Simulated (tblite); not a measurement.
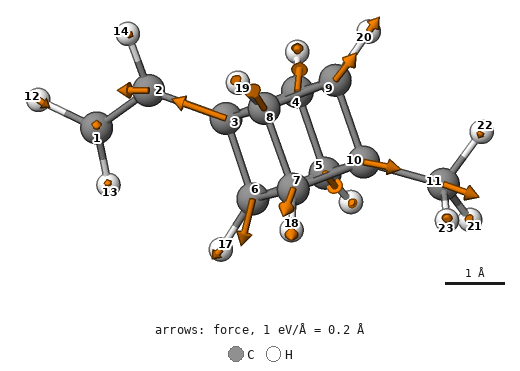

Starting geometry of C₁₁H₁₂ with the computed forces as orange arrows. Style: ball-and-stick. Shown at a tilt.

Level of theory: GFN2-xTB geometry optimisation, gas phase in tblite 0.8.0. 

Is this structure relaxed? If not, where do the atoms go?

It isn't relaxed: the largest force vector, on a C atom, is 5.08 eV/Å. The final displacements have little in common with the starting forces (cosine between the two patterns 0.22). The atom that moves furthest after the best rigid fit is an H atom (0.91 Å). Largest moves by element: H 0.91 Å, C 0.15 Å. Some distances before and after: C–C 1.442 → 1.549 Å, C–C 1.460 → 1.559 Å, C–C 1.472 → 1.550 Å, C–C 1.440 → 1.500 Å. Bond angles that change, for instance: C–C–H 114.1° → 120.5°, C–C–H 120.3° → 114.7°, C–C–H 118.9° → 122.0°. Among other motions, torsion angles change about C–C by about 55°. Over 80 geometry steps the energy falls by 44.3 kcal/mol. The run took 1.1 s on 1 thread of Arm Neoverse N1, on a shared host.
